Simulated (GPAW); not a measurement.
# Deformation density of MnSe

MnSe in the cubic space group Fm3̄m, with a = 5.363 Å. The map shows the electron density less that of free, spherical, neutral atoms set at the same places, in a plane through a Se atom and its nearest Mn neighbour. It comes from a PBE density from GPAW (a 450 eV cutoff and 6 × 6 × 6 k-points). The geometry is the one relaxed with PBE. The run is spin-polarised and started ferromagnetic. Orange marks more electrons than in the free atoms, purple fewer; grey discs hide the 0.65 Å about each nucleus in or near the plane.

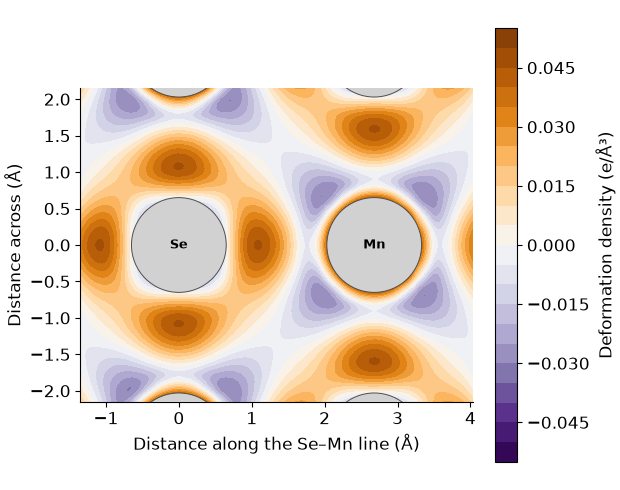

Se and Mn are 2.68 Å apart. Halfway between them the deformation density is 0.036 e/Å³. Counted over the region closer to an atom than to any other, the charges are Se −0.14 e and Mn +0.14 e (positive where electrons were lost). Charges counted in this way are much smaller than oxidation numbers. In the whole cell, more than half an ångström from the nuclei, the deformation density runs from −0.043 to 0.097 e/Å³.

Unless a measurement is named, the values are calculated.

Run time: 19 s on 4 MPI ranks of Arm Neoverse N1, shared host (GPAW, SCF and density, PBE, spin-polarised, MnSe, 2 atoms, k-mesh 6×6×6, cutoff 450 eV).
